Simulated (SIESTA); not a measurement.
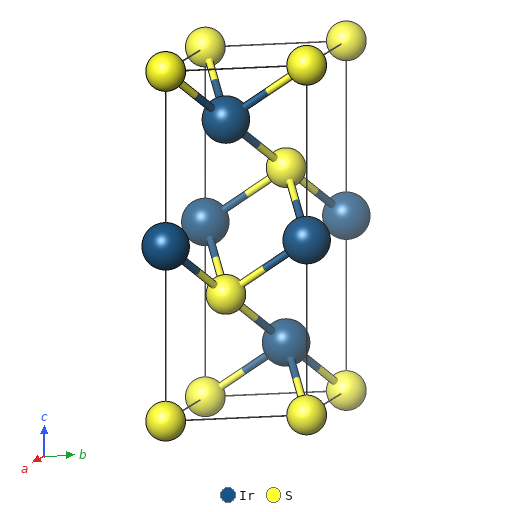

System: IrS, space group R-3m (No. 166) (cell built by us, not taken from a database). The picture shows the conventional cell.

Input of the run:
```
from ase.io import read
from ase.calculators.siesta import Siesta
from ase.units import Ry, GPa
from ase.eos import EquationOfState

atoms = read("IrS.cif")

fdf = {
    'SCFMustConverge': False,
    'OccupationFunction': 'FD',
    'ElectronicTemperature': '0.05 eV',
    'MaxSCFIterations': '120',
    'SCF.Mixer.Method': 'Pulay',
    'SCF.Mixer.Weight': '0.25',
    'SCF.Mixer.History': '8',
    'SCF.DM.Tolerance': '5.0e-05',
    'SCF.H.Tolerance': '1.0e-03 eV',
    'WriteForces': 'true',
    'Charge.Mulliken': 'end',
    'Charge.Hirshfeld': 'end',
    'Charge.Voronoi': 'end',
    'SaveRho': 'true',
    'SaveElectrostaticPotential': 'true',
}
calc = Siesta(
    label="IrS",
    command="siesta < PREFIX.fdf > PREFIX.out",
    pseudo_path="pseudos",
    pseudo_qualifier="",
    xc=('GGA', 'RPBE'),
    basis_set="DZP",
    mesh_cutoff=800 * Ry,
    energy_shift=0.002 * Ry,
    kpts=[7, 7, 3],
    spin="non-polarized",
    fdf_arguments=fdf,
)
atoms.calc = calc

cell0 = atoms.cell.copy()
volumes, energies = [], []
for x in [0.94, 0.96, 0.98, 1.0, 1.02, 1.04, 1.06]:
    atoms.set_cell(cell0 * x ** (1 / 3), scale_atoms=True)
    volumes.append(atoms.get_volume() / len(atoms))
    energies.append(atoms.get_potential_energy(force_consistent=True) / len(atoms))
    print(f"V = {volumes[-1]:.5f} A^3/atom   F = {energies[-1]:.6f} eV/atom", flush=True)
v0, e0, b0 = EquationOfState(volumes, energies, eos="birchmurnaghan").fit()
print(f"v0 = {v0:.4f} A^3/atom, e0 = {e0:.5f} eV/atom, B0 = {b0 / GPa:.1f} GPa")
```

Command:
```bash
python run.py
```

Calculation (SIESTA 5.4.2): DFT in numerical atomic orbitals with pseudopotentials, no spin polarisation; energies at scaled volumes of the given cell, shape and fractions fixed, counted from the fit's minimum, third-order Birch-Murnaghan fit. Level: RPBE.

k mesh 7×7×3; occupations Fermi–Dirac; smearing width 0.05 eV; potentials PseudoDojo 0.4 standard, converted to PSML; program settings basis DZP, mesh cutoff 800 Ry.

Describe the result: the energy against volume. The volume takes the values 14.47, 14.78, 15.09, 15.40, 15.70, 16.01, 16.32 Å³/atom.

A third-order Birch–Murnaghan fit gives V0 = 15.38 Å³/atom, B0 = 183 GPa and B′ = 5.5. The energy is 35.20 meV/atom at volume 14.47 Å³/atom and 28.63 meV/atom at 16.32 Å³/atom; the lowest computed point is at volume 15.40 Å³/atom (0.03 meV/atom).

```csv
volume (Å³/atom),energy (meV/atom)
14.47,35.20
14.78,14.73
15.09,3.40
15.40,0.03
15.70,3.61
16.01,13.43
16.32,28.63
```

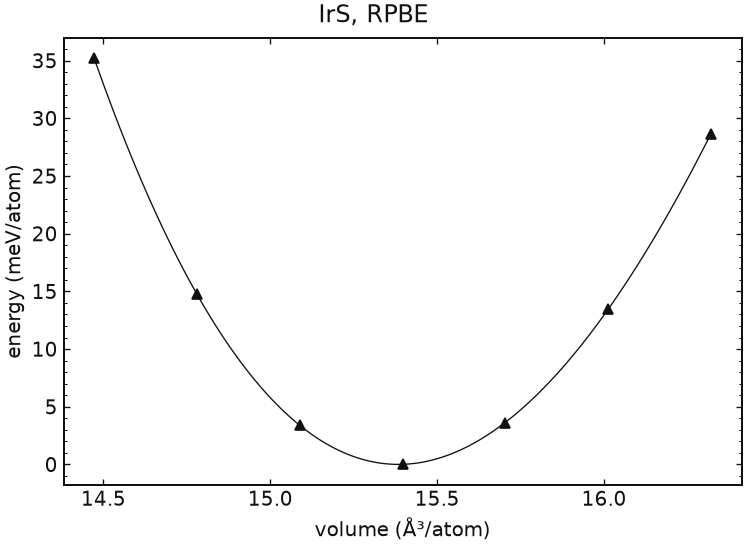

Limits of the calculation: short basis over semicore shells; valence orbitals made in semicore potential; shape and atomic fractions are frozen while scaling, which makes layered, chain and framework solids too stiff.

The RPBE equation of state behind this (6 atoms in its input) needed 8.1 min of wall time on one thread of Intel Xeon Platinum 8581C (Emerald Rapids). The host was shared, so the time is rough.
